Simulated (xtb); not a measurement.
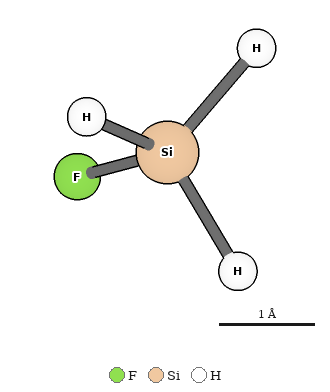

**Figure 1.** The structure as given in the input (ball-and-stick view, seen at a tilt).

Geometry relaxation of SiH₃F (part 1 of 2)

The run: geometry relaxation of SiH₃F, SMILES F[SiH3]. Method and program: GFN2-xTB (xtb 6.7.1 later snapshot).

The geometry comes from this level: PBE0-D4/def2-TZVP.

Output
```
* xtb version 6.7.1
   ID    Z sym.   atoms
    1    9 F      1
    2   14 Si     2
    3    1 H      3-5

           -------------------------------------------------
          |                Calculation Setup                |
           -------------------------------------------------

          program call               : xtb geom.xyz --gfn 2 --opt vtight
          coordinate file            : geom.xyz
          omp threads                :                     1

           -------------------------------------------------
          |                 G F N 2 - x T B                 |
           -------------------------------------------------

      * Hamiltonian:
        H0-scaling (s, p, d)           1.850000    2.230000    2.230000
        zeta-weighting                 0.500000
      * Dispersion:
        s8                             2.700000
        a1                             0.520000
        a2                             5.000000
        s9                             5.000000
      * Repulsion:
        kExp                           1.500000    1.000000
        rExp                           1.000000
      * Coulomb:
        alpha                          2.000000
        third order                    shell-resolved
        anisotropic                    true
        a3                             3.000000
        a5                             4.000000
        cn-shift                       1.200000
        cn-exp                         4.000000
        max-rad                        5.000000

          ...................................................
          :                      SETUP                      :
          :.................................................:
          :  # basis functions                  17          :
          :  # atomic orbitals                  16          :
          :  # shells                            8          :
          :  # electrons                        14          :
          :  max. iterations                   250          :
          :  Hamiltonian                  GFN2-xTB          :
          :  restarted?                      false          :
          :  GBSA solvation                  false          :
          :  PC potential                    false          :
          :  electronic temp.          300.0000000     K    :
          :  accuracy                    1.0000000          :
          :  -> integral cutoff          0.2500000E+02      :
          :  -> integral neglect         0.1000000E-07      :
          :  -> SCF convergence          0.1000000E-05 Eh   :
          :  -> wf. convergence          0.1000000E-03 e    :
          :  Broyden damping             0.4000000          :
          :  net charge                          0          :
          :  unpaired electrons                  0          :
          ...................................................

 iter      E             dE          RMSdq      gap      omega  full diag
   1     -8.0329904 -0.803299E+01  0.645E+00    7.79       0.0  T
   2     -8.0891938 -0.562034E-01  0.265E+00    6.68       1.0  T
   3     -8.0928187 -0.362490E-02  0.204E+00    6.65       1.0  T
   4     -8.0931008 -0.282123E-03  0.160E+00    6.62       1.0  T
   5     -8.0929681  0.132698E-03  0.340E-01    6.73       1.0  T
   6     -8.0931737 -0.205526E-03  0.970E-02    6.68       1.0  T
   7     -8.0931723  0.138489E-05  0.373E-02    6.69       1.2  T
   8     -8.0931738 -0.150577E-05  0.101E-02    6.68       4.4  T
   9     -8.0931740 -0.187027E-06  0.199E-03    6.68      22.5  T
  10     -8.0931740 -0.406935E-08  0.786E-04    6.68      56.9  T
  11     -8.0931740 -0.130038E-08  0.332E-05    6.68    1348.3  T

   *** convergence criteria satisfied after 11 iterations ***

         #    Occupation            Energy/Eh            Energy/eV
      -------------------------------------------------------------
         1        2.0000           -0.8493485             -23.1119
         2        2.0000           -0.6714700             -18.2716
         3        2.0000           -0.5142753             -13.9941
         4        2.0000           -0.5142750             -13.9941
         5        2.0000           -0.5100445             -13.8790
         6        2.0000           -0.4349004             -11.8342
         7        2.0000           -0.4348932             -11.8340 (HOMO)
         8                         -0.1893205              -5.1517 (LUMO)
         9                         -0.1791018              -4.8736
        10                         -0.1790889              -4.8733
        11                         -0.0527434              -1.4352
        12                         -0.0527398              -1.4351
       ...                                ...                  ...
        16                          0.8537356              23.2313
      -------------------------------------------------------------
                  HL-Gap            0.2455727 Eh            6.6824 eV
             Fermi-level           -0.3121069 Eh           -8.4929 eV

 SCC (total)                   0 d,  0 h,  0 min,  0.002 sec
 SCC setup                      ...        0 min,  0.000 sec (  2.979%)
 Dispersion                     ...        0 min,  0.000 sec (  1.093%)
 classical contributions        ...        0 min,  0.000 sec (  0.308%)
 integral evaluation            ...        0 min,  0.000 sec ( 12.223%)
 iterations                     ...        0 min,  0.001 sec ( 61.040%)
 molecular gradient             ...        0 min,  0.000 sec ( 15.865%)
 printout                       ...        0 min,  0.000 sec (  5.851%)

         :::::::::::::::::::::::::::::::::::::::::::::::::::::
         ::                     SUMMARY                     ::
         :::::::::::::::::::::::::::::::::::::::::::::::::::::
         :: total energy              -8.056843481470 Eh    ::
         :: gradient norm              0.025049082183 Eh/a0 ::
         :: HOMO-LUMO gap              6.682372280442 eV    ::
         ::.................................................::
         :: SCC energy                -8.093173895249 Eh    ::
         :: -> isotropic ES            0.023110700316 Eh    ::
         :: -> anisotropic ES          0.001539819621 Eh    ::
         :: -> anisotropic XC          0.002178070917 Eh    ::
         :: -> dispersion             -0.001529099721 Eh    ::
         :: repulsion energy           0.036330413779 Eh    ::
         :: add. restraining           0.000000000000 Eh    ::
         :: total charge               0.000000000000 e     ::
         :::::::::::::::::::::::::::::::::::::::::::::::::::::

      -----------------------------------------------------------
     |                   =====================                   |
     |                        A N C O P T                        |
     |                   =====================                   |
     |               Approximate Normal Coordinate               |
     |                Rational Function Optimizer                |
      -----------------------------------------------------------

          ...................................................
          :                      SETUP                      :
          :.................................................:
          :   optimization level         verytight          :
          :   max. optcycles                   200          :
          :   ANC micro-cycles                  20          :
          :   degrees of freedom                 9          :
          :.................................................:
          :   RF solver                   davidson          :
          :   write xtbopt.log                true          :
          :   linear?                        false          :
          :   energy convergence         0.1000000E-06 Eh   :
          :   grad. convergence          0.2000000E-03 Eh/α :
          :   maximum RF displ.          1.0000000          :
          :   Hlow (freq-cutoff)         0.1000000E-01      :
          :   Hmax (freq-cutoff)         5.0000000          :
          :   S6 in model hess.         20.0000000          :
          ...................................................

generating ANC from exact Hessian ...
Using Lindh-Hessian (1995)
 Shifting diagonal of input Hessian by    0.0000000000000000
 Lowest  eigenvalues of input Hessian
    0.000000    0.000000    0.000000    0.000000    0.000000    0.000000
    0.019259    0.019266    0.050229    0.059106    0.059125    0.259872
    0.570084    0.570250    1.649966
 Highest eigenvalues
    0.059106    0.059125    0.259872    0.570084    0.570250    1.649966

........................................................................
.............................. CYCLE    1 ..............................
........................................................................

 iter      E             dE          RMSdq      gap      omega  full diag
   1     -8.0931740 -0.809317E+01  0.154E-05    6.68       0.0  T
   2     -8.0931740 -0.545342E-12  0.373E-06    6.68   11997.6  T
   3     -8.0931740 -0.390799E-13  0.179E-06    6.68   24920.7  T
     SCC iter.                  ...        0 min,  0.000 sec
     gradient                   ...        0 min,  0.000 sec
 * total energy  :    -8.0568435 Eh     change       -0.1268319E-11 Eh
   gradient norm :     0.0250492 Eh/α   predicted     0.0000000E+00 (-100.00%)
   displ. norm   :     0.1485692 α      lambda       -0.2468116E-02
   maximum displ.:     0.1277126 α      in ANC's #3, #6, #9, ...

........................................................................
.............................. CYCLE    2 ..............................
........................................................................

 iter      E             dE          RMSdq      gap      omega  full diag
   1     -8.0991193 -0.809912E+01  0.766E-01    6.57       0.0  T
   2     -8.0991376 -0.182190E-04  0.464E-01    6.58       1.0  T
   3     -8.0991413 -0.373532E-05  0.724E-02    6.61       1.0  T
   4     -8.0991420 -0.749141E-06  0.171E-02    6.61       2.6  T
   5     -8.0991422 -0.172556E-06  0.108E-02    6.61       4.2  T
   6     -8.0991422 -0.216183E-07  0.786E-04    6.61      56.9  T
   7     -8.0991422 -0.333404E-10  0.499E-04    6.61      89.7  T
     SCC iter.                  ...        0 min,  0.000 sec
     gradient                   ...        0 min,  0.000 sec
 * total energy  :    -8.0583018 Eh     change       -0.1458327E-02 Eh
   gradient norm :     0.0082407 Eh/α   predicted    -0.1261297E-02 ( -13.51%)
   displ. norm   :     0.0269309 α      lambda       -0.1501398E-03
   maximum displ.:     0.0233749 α      in ANC's #6, #3, #9, ...

........................................................................
.............................. CYCLE    3 ..............................
........................................................................

 iter      E             dE          RMSdq      gap      omega  full diag
   1     -8.1007407 -0.810074E+01  0.121E-01    6.59       0.0  T
   2     -8.1007431 -0.241018E-05  0.646E-02    6.59       1.0  T
   3     -8.1007433 -0.277575E-06  0.268E-02    6.60       1.7  T
   4     -8.1007433  0.438305E-08  0.603E-03    6.59       7.4  T
   5     -8.1007434 -0.316808E-07  0.872E-04    6.59      51.3  T
   6     -8.1007434 -0.367937E-10  0.943E-05    6.59     474.2  T
     SCC iter.                  ...        0 min,  0.000 sec
     gradient                   ...        0 min,  0.000 sec
 * total energy  :    -8.0583793 Eh     change       -0.7751644E-04 Eh
   gradient norm :     0.0029435 Eh/α   predicted    -0.7512558E-04 (  -3.08%)
   displ. norm   :     0.0051499 α      lambda       -0.7394417E-05
   maximum displ.:     0.0046130 α      in ANC's #3, #9, #6, ...

........................................................................
.............................. CYCLE    4 ..............................
........................................................................

 iter      E             dE          RMSdq      gap      omega  full diag
   1     -8.1005170 -0.810052E+01  0.350E-02    6.58       0.0  T
   2     -8.1005171 -0.139778E-06  0.177E-02    6.58       2.5  T
   3     -8.1005171 -0.154652E-07  0.633E-03    6.59       7.1  T
   4     -8.1005171 -0.136966E-08  0.182E-03    6.59      24.6  T
   5     -8.1005171 -0.269417E-08  0.237E-04    6.59     188.9  T
   6     -8.1005171 -0.157030E-10  0.732E-05    6.59     611.0  T
     SCC iter.                  ...        0 min,  0.000 sec
     gradient                   ...        0 min,  0.000 sec
 * total energy  :    -8.0583848 Eh     change       -0.5494808E-05 Eh
   gradient norm :     0.0016985 Eh/α   predicted    -0.3696744E-05 ( -32.72%)
   displ. norm   :     0.0046187 α      lambda       -0.4821033E-05
   maximum displ.:     0.0038652 α      in ANC's #9, #6, #3, ...

........................................................................
.............................. CYCLE    5 ..............................
........................................................................

 iter      E             dE          RMSdq      gap      omega  full diag
   1     -8.1001165 -0.810012E+01  0.292E-02    6.57       0.0  T
   2     -8.1001170 -0.439132E-06  0.114E-02    6.57       3.9  T
   3     -8.1001170 -0.497654E-07  0.778E-03    6.58       5.8  T
   4     -8.1001170 -0.851452E-09  0.437E-03    6.58      10.2  T
   5     -8.1001170 -0.567425E-08  0.546E-04    6.58      82.0  T
   6     -8.1001170 -0.623750E-10  0.935E-05    6.58     478.1  T
     SCC iter.                  ...        0 min,  0.000 sec
     gradient                   ...        0 min,  0.000 sec
 * total energy  :    -8.0583870 Eh     change       -0.2198922E-05 Eh
   gradient norm :     0.0006539 Eh/α   predicted    -0.2409840E-05 (   9.59%)
   displ. norm   :     0.0019866 α      lambda       -0.5655140E-06
   maximum displ.:     0.0015404 α      in ANC's #3, #9, #6, ...

........................................................................
.............................. CYCLE    6 ..............................
........................................................................
```

Cost: the xtb run behind this (5 atoms in its input) took 0.03 s (wall time) on one thread of Arm Neoverse V1. Command: `xtb geom.xyz --gfn 2 --opt vtight > geom.out`. The host was shared, so the time is rough.
